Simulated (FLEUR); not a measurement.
# 1 ML Cr on Cu(001), 1 substrate layers: anisotropy, exchange couplings and Dzyaloshinskii–Moriya interaction by force theorems

One state of 1 ML Cr on Cu(001), 1 substrate layers is converged without symmetry. Force theorems then give its anisotropy, exchange couplings and Dzyaloshinskii–Moriya interaction.

Main program and level: FLEUR MaX-R8.1; LDA (VWN); all-electron FLAPW film, Dirac cores, scalar-relativistic bands.

## Step 1: The structure

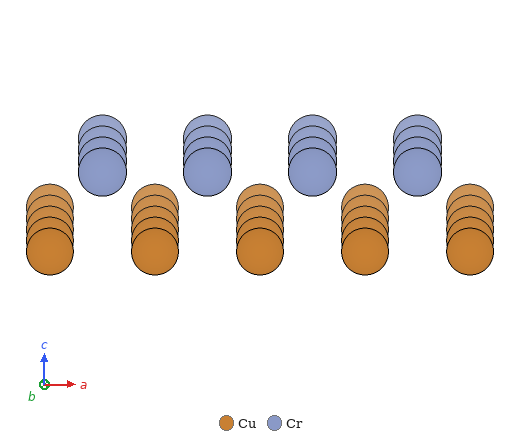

The cell as given, nearly edge on (copper orange, chromium light blue). 4×4×1 cells are drawn. Some periodic images of atoms are drawn too.

The cell holds 2 atoms: 1 Cu and 1 Cr. Its edges and angles: a = 2.556 Å, b = 2.556 Å, c = 15.810 Å, α = 90.0°, β = 90.0°, γ = 90.0°. Pseudomorphic film on a typed substrate lattice, hard-sphere layer spacings, unrelaxed. Vacuum lies along c.

As a file:

```xyz
2
Lattice="2.5562 0.0000 0.0000 0.0000 2.5562 0.0000 0.0000 0.0000 15.8102" Properties=species:S:1:pos:R:3
Cu    0.0000    0.0000    7.0000
Cr    1.2781    1.2781    8.8102
```

The settings of this session are cheaper than careful work needs (see the inputs), so it shows what such settings give, not the properties of the crystal.

## Step 2: Reference state

The force theorems are single passes in this state's potential, so it has to be converged first.

No symmetry is used, so that later steps may turn the spins freely; k and −k are joined. FLEUR takes the sheet as a true film: the images along c are dropped, heights are typed in bohr, and the vacuum on both sides is semi-infinite. inpgen writes inp.xml from crystal.txt; cutoffs, mixing, functional, smearing and local orbitals are then set in the file. The k list scf (kpts.xml, not shown) is a Γ-centred 4×4×1 mesh; where the ranks do not divide the number of points, some are split in two of half the weight.

inp.xml

```
<?xml version="1.0" encoding="UTF-8" standalone="no"?>
<fleurInput fleurInputVersion="0.39">
   <comment>
      CrCu
   </comment>
   <calculationSetup>
      <cutoffs Kmax="2.88" Gmax="8.6" GmaxXC="8.6" numbands="0"/>
      <scfLoop itmax="120" minDistance="0.00002" maxIterBroyd="15" imix="Anderson" alpha="0.03" precondParam="0.0" spinf="2.0" sdNocoIR="T"/>
      <coreElectrons ctail="F" frcor="F" kcrel="0" coretail_lmax="0"/>
      <xcFunctional name="vwn" relativisticCorrections="F"/>
      <magnetism jspins="2" l_noco="F" l_ss="F">
         <qss>0.0 0.0 0.0</qss>
         <mtNocoParams l_mperp="F" l_mtNocoPot="F" l_relaxSQA="F" mag_mixing_scheme="0" mix_RelaxWeightOffD="1.0" l_constrained="F" mix_constr="1.0"/>
         <sourceFreeMag l_sourceFree="F" l_scaleMag="F" mag_scale="1.0"/>
      </magnetism>
      <soc l_soc="F" theta="0.0" phi="0.0" spav="F"/>
      <expertModes spex="0" secvar="F"/>
      <geometryOptimization l_f="F" forcealpha="1.0" forcemix="BFGS" epsdisp="0.00001" epsforce="0.00001"/>
      <ldaU l_linMix="F" mixParam="0.05" spinf="1.0"/>
   </calculationSetup>
   <cell>
      <bzIntegration valenceElectrons="25.0" mode="hist" fermiSmearingEnergy="0.00110248">
         <kPointListSelection listName="scf"/>
         <xi:include xmlns:xi="http://www.w3.org/2001/XInclude" href="kpts.xml"> </xi:include>
      </bzIntegration>
      <xi:include xmlns:xi="http://www.w3.org/2001/XInclude" href="sym.xml"> </xi:include>
      <filmLattice scale="1.0" dVac="8.8" dTilda="11.3">
         <bravaisMatrixFilm>
            <row-1>    4.8305009121673983     0.0000000000000000</row-1>
            <row-2>    0.0000000000000000     4.8305009121673983</row-2>
         </bravaisMatrixFilm>
         <vacuumEnergyParameters vacuum="1" spinUp="-.25" spinDown="-.25"/>
         <vacuumEnergyParameters vacuum="2" spinUp="-.25" spinDown="-.25"/>
      </filmLattice>
   </cell>
   <atomSpecies>
      <species name="Copper (Cu)" element="Cu" atomicNumber="29">
         <mtSphere radius="2.29" gridPoints="757" logIncrement="0.016"/>
         <atomicCutoffs lmax="8" lnonsphr="6"/>
         <electronConfig flipSpins="F">
            <coreConfig>(1s1/2) (2s1/2) (2p1/2) (2p3/2) (3s1/2) (3p1/2) (3p3/2)</coreConfig>
            <valenceConfig>(4s1/2) (3d3/2) (3d5/2)</valenceConfig>
            <stateOccupation state="(4s1/2)" spinUp="0.500000" spinDown="0.500000"/>
         </electronConfig>
         <energyParameters s="4" p="4" d="3" f="4"/>
      </species>
      <species name="Chromium (2.500" element="Cr" atomicNumber="24">
         <mtSphere radius="2.29" gridPoints="757" logIncrement="0.016"/>
         <atomicCutoffs lmax="8" lnonsphr="6"/>
         <electronConfig flipSpins="F">
            <coreConfig>(1s1/2) (2s1/2) (2p1/2) (2p3/2)</coreConfig>
            <valenceConfig>(3s1/2) (3p1/2) (3p3/2) (4s1/2) (3d3/2) (3d5/2)</valenceConfig>
            <stateOccupation state="(4s1/2)" spinUp="0.5" spinDown="0.5"/>
            <stateOccupation state="(3d3/2)" spinUp="1.0" spinDown="1.0"/>
            <stateOccupation state="(3d5/2)" spinUp="2.75" spinDown="0.25"/>
         </electronConfig>
         <energyParameters s="4" p="4" d="3" f="4"/>
         <lo type="SCLO" l="0" n="3" eDeriv="0"/>
         <lo type="SCLO" l="1" n="3" eDeriv="0"/>
      </species>
   </atomSpecies>
   <atomGroups>
      <atomGroup species="Copper (Cu)">
         <filmPos label="                   1">.0000000000 .0000000000 -1.7103946522</filmPos>
         <force calculate="T" relaxXYZ="TTT"/>
         <nocoParams  alpha="0.0" beta="0.0"/>
      </atomGroup>
      <atomGroup species="Chromium (2.500">
         <filmPos label="                   2">1.000/2.000 1.000/2.000 1.7103946522</filmPos>
         <force calculate="T" relaxXYZ="TTT"/>
         <nocoParams  alpha="0.0" beta="0.0"/>
      </atomGroup>
   </atomGroups>
   <output dos="F" band="F" slice="F">
      <bandDOS minEnergy="-.5*Htr" maxEnergy="0.5*Htr" sigma="0.015" storeEVData="T"/>
      <plotting iplot="0" polar="F">
         <plot TwoD="T" vec1="  1.0  0.0  0.0" vec2="  0.0  1.0  0.0" vec3="  0.0  0.0  1.0" zero="  0.0  0.0 -0.5" file="plot"/>
      </plotting>
      <moessbauerParams electricFieldGradient="F" isomerShift="F" coreHyperfine="F" valenceHyperfine="F"/>
   </output>
</fleurInput>
```

crystal.txt

```
CrCu
&input film=T cartesian=F /
2.55619100000  0.00000000000  0.00000000000
0.00000000000  2.55619100000  0.00000000000
0.00000000000  0.00000000000  1.00000000000
1.8897261246
1.0 1.0 1.0

2
29 0.00000000000  0.00000000000  -1.71039465224
24 0.50000000000  0.50000000000  1.71039465224 : 2.500

&kpt div1=4 div2=4 div3=1 gamma=T /
```

Launch:

```sh
$ OMP_NUM_THREADS=1 inpgen -f crystal.txt -nosym -noco > inpgen.log  # inp.xml is then edited as shown
$ OMP_NUM_THREADS=1 mpirun -n 4 fleur_MPI > fleur.log
```

Log:

```text
Welcome to FLEUR        (www.flapw.de)
      MaX-Release 8.1          (www.max-centre.eu)

 ========== k-point set info ==========
 Selected k-point list: scf
 k-point list type: mesh
 0 x 0 x 0
 Number of k points: 12

 ------------Calculation Setup---------------------------
 Number of MPI-tasks      :            4
 Number of PE/node        :            4
 Number of OMP-threads    :            1
 k-points in parallel     :            4
 pe's per k-point         :            1
 No of k-point loops      :            3
 Eigenvalue solver        :       lapack
 Number of basis functions:          124
 Approximate size of matrices (H+S) per k-point:         0.000 GB
 --------------------------------------------------------
 Iteration:     1   Distance:      47.06919140 me/bohr^3
 Iteration:     2   Distance:      31.95551465 me/bohr^3
 Iteration:     3   Distance:      26.63004268 me/bohr^3
 Iteration:     4   Distance:       9.15244824 me/bohr^3
 Iteration:     5   Distance:       8.66322842 me/bohr^3
 Iteration:     6   Distance:       9.28447749 me/bohr^3
 Iteration:     7   Distance:       7.54017094 me/bohr^3
 Iteration:     8   Distance:       8.30371704 me/bohr^3
 Iteration:     9   Distance:       6.50002161 me/bohr^3
 Iteration:    10   Distance:       2.03390082 me/bohr^3
[... 28 iterations left out ...]
 Iteration:    39   Distance:       0.00104869 me/bohr^3
 Iteration:    40   Distance:       0.00253397 me/bohr^3
 Iteration:    41   Distance:       0.00025368 me/bohr^3
 Iteration:    42   Distance:       0.00009193 me/bohr^3
 Iteration:    43   Distance:       0.00012058 me/bohr^3
 Iteration:    44   Distance:       0.00011579 me/bohr^3
 Iteration:    45   Distance:       0.00008354 me/bohr^3
 Iteration:    46   Distance:       0.00004870 me/bohr^3
 Iteration:    47   Distance:       0.00004229 me/bohr^3
 Iteration:    48   Distance:       0.00001970 me/bohr^3

 ********************************************************************
 Run finished successfully
 Stop message:
   all done
 ********************************************************************

--- out.xml (last complete iteration) ---
<iteration numberForCurrentRun="   48" overallNumber="   48">
         [... left out ...]
         <bandgap value="-0.0000000017" units="eV"/>
         <sumValenceSingleParticleEnergies value="-20.5586077271" units="Htr"/>
         <FermiEnergy value="-0.1719773918" units="Htr"/>
         <valenceDensity>
            <mtCharges spin="1">
               <mtCharge atomType="1" total="5.0468344" s="0.2302839" p="0.1621685" d="4.6445990" f="0.0067156"/>
               <mtCharge atomType="2" total="7.1595751" s="1.1569928" p="3.0906597" d="2.9000190" f="0.0085991"/>
            </mtCharges>
            <mtCharges spin="2">
               <mtCharge atomType="1" total="4.9682547" s="0.2541745" p="0.1344581" d="4.5727591" f="0.0048634"/>
               <mtCharge atomType="2" total="5.3082896" s="1.1370036" p="3.0677549" d="1.0964518" f="0.0048335"/>
            </mtCharges>
            <spinDependentCharge spin="1" total="13.5759506" interstitial="1.2521578" mtSpheres="12.2064094" vacuum1="0.0785094" vacuum2="0.0388739"/>
            <spinDependentCharge spin="2" total="11.4240498" interstitial="1.0613534" mtSpheres="10.2765443" vacuum1="0.0483352" vacuum2="0.0378169"/>
            <totalCharge value="25.0000004137"/>
         </valenceDensity>
         [... left out ...]
         <allElectronCharges>
            <spinDependentCharge spin="1" total="27.5759506" interstitial="1.2545440" mtSpheres="26.2040233" vacuum1="0.0785094" vacuum2="0.0388739"/>
            <spinDependentCharge spin="2" total="25.4240498" interstitial="1.0637441" mtSpheres="24.2741536" vacuum1="0.0483352" vacuum2="0.0378169"/>
            <totalCharge value="53.0000004233"/>
         </allElectronCharges>
         <magneticMomentsInMTSpheres units="muBohr">
            <globalMagMoment atomType="1" vec="0.00000   0.00000   0.07858"/>
            <localMagMoment atomType="1" vec="0.00000   0.00000   0.07858"/>
            <globalMagMoment atomType="2" vec="0.00000   0.00000   1.85129"/>
            <localMagMoment atomType="2" vec="0.00000   0.00000   1.85129"/>
         </magneticMomentsInMTSpheres>
         <moessbauerParams unitsHFF="kG" unitsIS="e/bohr^3" unitsEFG="Htr/bohr^2">
         </moessbauerParams>
         <totalEnergy value="    -2701.1932402662" units="Htr">
            <sumOfEigenvalues value="    -1580.4469389873">
               <coreElectrons value="-1559.8883312601"/>
               <valenceElectrons value="-20.5586077271"/>
            </sumOfEigenvalues>
            <densityCoulombPotentialIntegral value="-4172.9978843444"/>
            <densityEffectivePotentialIntegral value="-4320.7960391267"/>
            <chargeDenXCDenIntegral value="-111.6506738614"/>
            <FockExchangeEnergyValence value="0.0000000000"/>
            <FockExchangeEnergyCore value="0.0000000000"/>
            <atomTypeDependentContributions atomType="1">
               <electronNucleiInteractionDifferentMTs value="1987.2349176978"/>
               <MadelungTerm value="-3.9871701647"/>
            </atomTypeDependentContributions>
            <atomTypeDependentContributions atomType="2">
               <electronNucleiInteractionDifferentMTs value="1246.7323523645"/>
               <MadelungTerm value="-5.4382841452"/>
            </atomTypeDependentContributions>
            <tkbTimesEntropy value="0.0004443998"/>
            <freeEnergy value="-2701.1936846660"/>
            <extrapolationTo0K value="-2701.1934624661"/>
         </totalEnergy>
         <densityConvergence units="me/bohr^3">
            <chargeDensity spin="1" distance="0.0000101313"/>
            <chargeDensity spin="2" distance="0.0000124149"/>
            <overallChargeDensity distance="0.0000111929"/>
            <spinDensity distance="0.0000197044"/>
         </densityConvergence>
      </iteration>
```

The job ended after 27 s (4 MPI ranks of Arm Neoverse V1, shared host; peak memory 0.5 GiB).

Spin moment in the muffin-tin sphere by atom:

```
atom  spin moment in the muffin-tin sphere (μB)
 Cu1                                       0.08
 Cr2                                       1.85
```

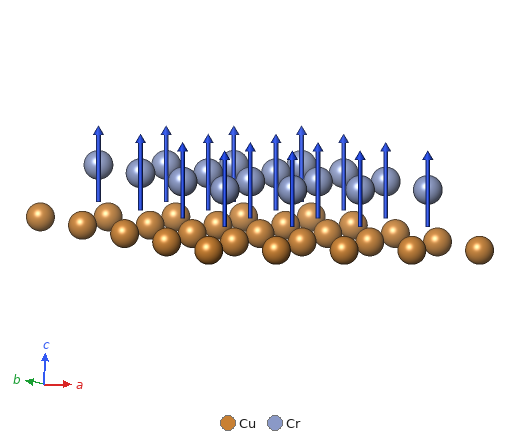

Spin moment in the muffin-tin sphere as arrows, the longest 1.85 μB. Up and down stand for the sign. Arrows give size and sign along the axis of quantisation, drawn up and down the page. 4×4×1 cells are drawn. Some periodic images of atoms are drawn too.

Numbers from this step:

| Property | Result |
| --- | --- |
| free energy | -73503.2247 eV |
| magnetization | 2.152 μB |
| final state | ferromagnetic |

After 48 cycles the largest moment stands at 1.85 μB.

## Step 3: Energy against the direction of the moments

Anisotropy is a small difference, so it is taken from sums over occupied states at a frozen potential, where most errors cancel.

One pass with spin–orbit coupling for each direction, from the saved density. The k list mae (kpts.xml, not shown) is a Γ-centred 25×25×1 mesh.

Changes to inp.xml since step 2:

```diff
@@ -6,4 +6,4 @@
    <calculationSetup>
-      <cutoffs Kmax="2.88" Gmax="8.6" GmaxXC="8.6" numbands="0"/>
-      <scfLoop itmax="120" minDistance="0.00002" maxIterBroyd="15" imix="Anderson" alpha="0.03" precondParam="0.0" spinf="2.0" sdNocoIR="T"/>
+      <cutoffs Kmax="2.88" Gmax="8.6" GmaxXC="8.6" numbands="73"/>
+      <scfLoop itmax="1" minDistance="0.00002" maxIterBroyd="15" imix="Anderson" alpha="0.03" precondParam="0.0" spinf="2.0" sdNocoIR="T"/>
       <coreElectrons ctail="F" frcor="F" kcrel="0" coretail_lmax="0"/>
@@ -15,3 +15,3 @@
       </magnetism>
-      <soc l_soc="F" theta="0.0" phi="0.0" spav="F"/>
+      <soc l_soc="T" theta="0.0" phi="0.0" spav="F"/>
       <expertModes spex="0" secvar="F"/>
@@ -22,3 +22,3 @@
       <bzIntegration valenceElectrons="25.0" mode="hist" fermiSmearingEnergy="0.00110248">
-         <kPointListSelection listName="scf"/>
+         <kPointListSelection listName="mae"/>
          <xi:include xmlns:xi="http://www.w3.org/2001/XInclude" href="kpts.xml"> </xi:include>
@@ -80,2 +80,5 @@
    </output>
+   <forceTheorem>
+      <MAE theta="0.0 1.5707963 1.5707963 0.5235988 1.0471976" phi="0.0 0.0 1.5707963 0.0 0.0"/>
+   </forceTheorem>
 </fleurInput>
```

Launch:

```sh
$ OMP_NUM_THREADS=1 mpirun -n 4 fleur_MPI -warn_only > fleur.log
```

Log:

```text
[banner, memory and clock lines left out]
Welcome to FLEUR        (www.flapw.de)
      MaX-Release 8.1          (www.max-centre.eu)

 ========== k-point set info ==========
 Selected k-point list: mae
 k-point list type: mesh
 0 x 0 x 0
 Number of k points: 628

 [... set-up left out ...]
 ********************************************************************
 Run finished successfully
 Stop message:
   Forcetheorem MAE
 ********************************************************************

--- out.xml (force theorem) ---
<Forcetheorem_MAE Angles="5" units="Htr">
            <Angle theta="0.0000000" phi="0.0000000" ev-sum="-20.555919966"/>
            <Angle theta="1.5707963" phi="0.0000000" ev-sum="-20.555912264"/>
            <Angle theta="1.5707963" phi="1.5707963" ev-sum="-20.555912264"/>
            <Angle theta="0.5235988" phi="0.0000000" ev-sum="-20.555917991"/>
            <Angle theta="1.0471976" phi="0.0000000" ev-sum="-20.555914167"/>
         </Forcetheorem_MAE>
```

Wall time 54 s (4 MPI ranks); peak memory 0.64 GiB.

Anisotropy energies, by row:

```
                      axis      x  y      z  band energy less the first axis' (meV a cell)
                         z      0  0      1                                              0
                         x      1  0      0                                         0.2096
                         y      0  1      0                                         0.2096
30 degrees from z toward x    0.5  0  0.866                                        0.05374
60 degrees from z toward x  0.866  0    0.5                                         0.1578
```

Shape anisotropy is not in these numbers.

## Step 4: Cone spirals

A narrow cone is a small rotation, for which the force theorem holds; spirals of any q fit in this cell.

All spins tilt by 10° and precess with wavevector q. The points are the irreducible ones of a 6×6×1 mesh. The k list spirals (kpts.xml, not shown) is a Γ-centred 24×24×1 mesh.

Changes to inp.xml since step 3:

```diff
@@ -6,3 +6,3 @@
    <calculationSetup>
-      <cutoffs Kmax="2.88" Gmax="8.6" GmaxXC="8.6" numbands="73"/>
+      <cutoffs Kmax="2.88" Gmax="8.6" GmaxXC="8.6" numbands="0"/>
       <scfLoop itmax="1" minDistance="0.00002" maxIterBroyd="15" imix="Anderson" alpha="0.03" precondParam="0.0" spinf="2.0" sdNocoIR="T"/>
@@ -10,3 +10,3 @@
       <xcFunctional name="vwn" relativisticCorrections="F"/>
-      <magnetism jspins="2" l_noco="F" l_ss="F">
+      <magnetism jspins="2" l_noco="T" l_ss="T">
          <qss>0.0 0.0 0.0</qss>
@@ -15,3 +15,3 @@
       </magnetism>
-      <soc l_soc="T" theta="0.0" phi="0.0" spav="F"/>
+      <soc l_soc="F" theta="0.0" phi="0.0" spav="F"/>
       <expertModes spex="0" secvar="F"/>
@@ -22,3 +22,3 @@
       <bzIntegration valenceElectrons="25.0" mode="hist" fermiSmearingEnergy="0.00110248">
-         <kPointListSelection listName="mae"/>
+         <kPointListSelection listName="spirals"/>
          <xi:include xmlns:xi="http://www.w3.org/2001/XInclude" href="kpts.xml"> </xi:include>
@@ -65,3 +65,3 @@
          <force calculate="T" relaxXYZ="TTT"/>
-         <nocoParams  alpha="0.0" beta="0.0"/>
+         <nocoParams  alpha="0.0" beta="0.1745329"/>
       </atomGroup>
@@ -70,3 +70,3 @@
          <force calculate="T" relaxXYZ="TTT"/>
-         <nocoParams  alpha="0.0" beta="0.0"/>
+         <nocoParams  alpha="0.0" beta="0.1745329"/>
       </atomGroup>
@@ -81,3 +81,14 @@
    <forceTheorem>
-      <MAE theta="0.0 1.5707963 1.5707963 0.5235988 1.0471976" phi="0.0 0.0 1.5707963 0.0 0.0"/>
+      <spinSpiralDispersion>
+         <q>0.00000000 0.00000000 0.00000000</q>
+         <q>0.00000000 0.16666667 0.00000000</q>
+         <q>0.00000000 0.33333333 0.00000000</q>
+         <q>0.00000000 0.50000000 0.00000000</q>
+         <q>0.16666667 0.16666667 0.00000000</q>
+         <q>0.16666667 0.33333333 0.00000000</q>
+         <q>0.16666667 0.50000000 0.00000000</q>
+         <q>0.33333333 0.33333333 0.00000000</q>
+         <q>0.33333333 0.50000000 0.00000000</q>
+         <q>0.50000000 0.50000000 0.00000000</q>
+      </spinSpiralDispersion>
    </forceTheorem>
```

Log:

```text
[banner, memory and clock lines left out]
Welcome to FLEUR        (www.flapw.de)
      MaX-Release 8.1          (www.max-centre.eu)
 qss = 0 ; not a spin-spiral!

 ========== k-point set info ==========
 Selected k-point list: spirals
 k-point list type: mesh
 0 x 0 x 0
 Number of k points: 576

 [... set-up left out ...]
 ********************************************************************
 Run finished successfully
 Stop message:
   Forcetheorem:SpinSpiralDispersion
 ********************************************************************

--- out.xml (force theorem) ---
<Forcetheorem_SSDISP qvectors="10" units="Htr">
            <Entry q="1" ev-sum="-20.5543798"/>
            <Entry q="2" ev-sum="-20.5544166"/>
            <Entry q="3" ev-sum="-20.5545725"/>
            <Entry q="4" ev-sum="-20.5547880"/>
            <Entry q="5" ev-sum="-20.5544543"/>
            <Entry q="6" ev-sum="-20.5545771"/>
            <Entry q="7" ev-sum="-20.5547887"/>
            <Entry q="8" ev-sum="-20.5546877"/>
            <Entry q="9" ev-sum="-20.5548193"/>
            <Entry q="10" ev-sum="-20.5549152"/>
         </Forcetheorem_SSDISP>
```

Run time: 69 s. Hardware: 4 MPI ranks; peak memory 0.51 GiB.

Spiral energies, by row:

```
    q1      q2  q3  band energy less that at q = 0 (meV a cell)
     0       0   0                                            0
     0  0.1667   0                                       -1.001
     0  0.3333   0                                       -5.244
     0     0.5   0                                       -11.11
0.1667  0.1667   0                                       -2.027
0.1667  0.3333   0                                       -5.369
0.1667     0.5   0                                       -11.13
0.3333  0.3333   0                                       -8.378
0.3333     0.5   0                                       -11.96
   0.5     0.5   0                                       -14.57
```

(Continued in part 2 of 3.)

[Logs and program files are shortened in this print: banners, set-up blocks, solver, clock and traceback lines can be left out without a mark of their own.]

[Logs are printed without paths, hosts, clocks, repeated set-up lines and the standing remarks that a program may print on its own settings, such as how far it seeks lower states.]

[Hosts, paths, dates, database ids (printed as entryN), source tags and the programs' standing remarks are cut or masked in the printed files.]

[Where a cell is said to come from a database of computed structures, the database is the Materials Project.]
